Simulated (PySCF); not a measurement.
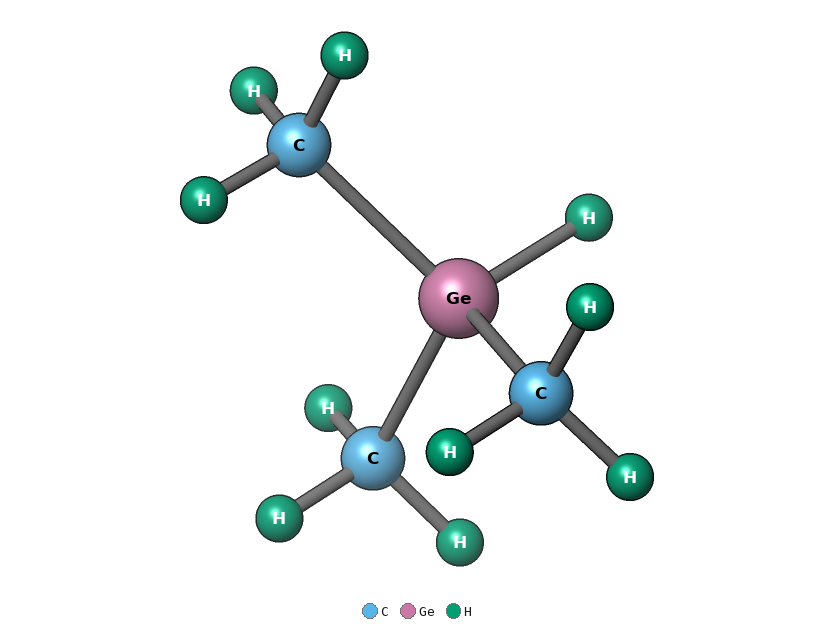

Computed geometry: GFN2-xTB optimisation. No frequency run is at hand to confirm it as a minimum. Method: CAM-B3LYP/def2-SVPD, gas phase (PySCF 2.14.0). Excitations: vertical, linear response.

What does the calculation give?

The species is C3H10Ge (`[CH3][GeH]([CH3])[CH3]`).
- dipole moment: 0.45 D
- HOMO energy (Kohn–Sham orbital): −9.66 eV
- LUMO energy (Kohn–Sham orbital): 1.18 eV
- HOMO–LUMO gap: 10.84 eV
- mean static polarisability: 69.2 bohr³
- lowest vertical singlet excitation: 7.92 eV
- its oscillator strength: 0.074
- brightest of the 8 lowest singlets: 8.81 eV
- its oscillator strength: 0.09

The geometry is semi-empirical. Around Ge such bond lengths and angles can be off by a tenth of an ångström or more and by several degrees, and values that hang on the shape move with them.

Timing: the TDDFT CAM-B3LYP/def2-SVPD run behind this (14 atoms in its input) took 22 s on one thread (processor not recorded).
